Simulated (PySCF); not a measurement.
## Core-level calculation, with input and output: C2H9BSi

C2H9BSi, SMILES BCC[SiH3], computed with delta-SCF UKS HF, pcX-2 on the ionised atom, pcseg-1 elsewhere, spin-free X2C (PySCF 2.14.0).

Figures and captions count atoms from 1; the log counts them from 0 in places.

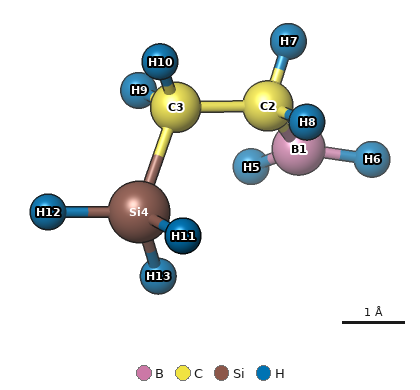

**Figure 1.** The input geometry (ball-and-stick view, seen at a tilt; atoms are numbered from 1 in the order of the input). Bond lengths as drawn: B–C 1.55 Å, B–H 1.21 Å, C–C 1.53 Å, C–H 1.10 to 1.12 Å, C–Si 1.89 Å and H–Si 1.50 Å.

The input:
```
{"job": {"kind": "xps", "xc": "HF"}, "charge": 0, "multiplicity": 1}
B     -1.692034     0.437182    -0.583268
C     -0.818280    -0.707584     0.000882
C      0.640059    -0.835054    -0.439936
Si     1.750260     0.492064     0.312709
H     -1.356558     1.037488    -1.581487
H     -2.773297     0.678672    -0.094572
H     -1.416577    -1.575004    -0.374034
H     -0.934116    -0.790610     1.096188
H      0.718437    -0.753228    -1.537305
H      1.062159    -1.819274    -0.172259
H      1.760653     0.372775     1.805288
H      3.154595     0.371408    -0.185950
H      1.225872     1.851915    -0.032922
```

The first line tells a small driver script what to run in PySCF; the rest is the geometry in Å.

Hardware: 1 CPU thread, shared host.

Command:
```bash
OMP_NUM_THREADS=1 python <driver script> task.json out
```

What the program printed:
```
ground state, core basis on atom 0 (B), 136 functions
  cycle   1  E = -395.06399844  |g| = 3.28e-01
  cycle   2  E = -395.11100134  |g| = 9.22e-02
  cycle   3  E = -395.11478125  |g| = 3.04e-02
  cycle   4  E = -395.11509718  |g| = 5.85e-03
  cycle   5  E = -395.11511310  |g| = 1.28e-03
  cycle   6  E = -395.11511442  |g| = 3.24e-04
  E(ground) = -395.11511442 Eh
hole in B 1s of atom 0
  cycle   1  E = -387.50951559  |g| = 1.14e+00
  cycle   2  E = -387.80394275  |g| = 4.33e-01
  cycle   3  E = -387.89359981  |g| = 1.12e-01
  cycle   4  E = -387.90046239  |g| = 2.53e-02
[... 42 cycles left out ...]
  cycle   8  E = -327.30833350  |g| = 6.51e-04
  cycle   9  E = -327.30833492  |g| = 1.93e-04
  E(ion) = -327.30833492 Eh   <S^2> = 0.7551   hole on atom = 1.000   binding energy = 1847.170 eV
hole in Si 2p of atom 3
  cycle   1  E = -390.97015649  |g| = 1.20e+00
  cycle   2  E = -391.26100037  |g| = 3.90e-01
  cycle   3  E = -391.28755688  |g| = 2.85e-02
  cycle   4  E = -391.28808316  |g| = 1.09e-02
  cycle   5  E = -391.28821759  |g| = 5.77e-03
  cycle   6  E = -391.28828412  |g| = 3.05e-03
  cycle   7  E = -391.28830660  |g| = 1.43e-03
  cycle   8  E = -391.28831251  |g| = 4.90e-04
  E(ion) = -391.28831251 Eh   <S^2> = 0.7609   hole on atom = 1.002   binding energy = 106.186 eV
  2p3/2 = 105.996 eV   2p1/2 = 106.590 eV
```

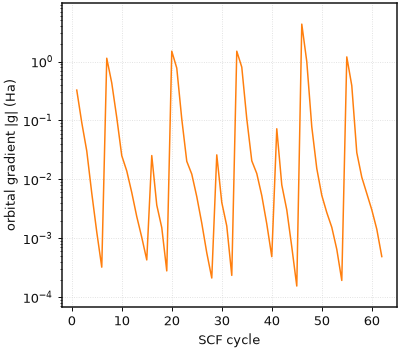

**Figure 2.** Convergence of the self-consistent field: orbital gradient |g| against the SCF cycle. All cycles printed in the log are drawn one after another.

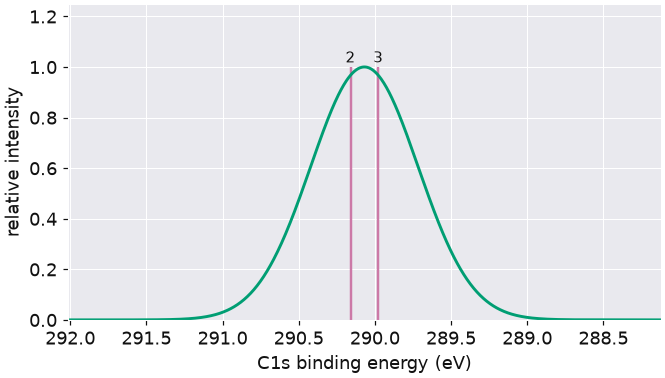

**Figure 3.** C1s binding energies by ΔSCF of the atoms computed, labelled by atom number, with a Gaussian envelope of 0.8 eV full width. They run from 289.98 eV (atom 3) to 290.16 eV (atom 2).

Key numbers:

```json
{"quantity": "outcome", "value": "converged"}
{"quantity": "wall time", "value": "14 s"}
{"quantity": "peak memory", "value": "0.44 GiB"}
```

Hardware: one thread of Arm Neoverse V1. The machine was shared with other jobs.
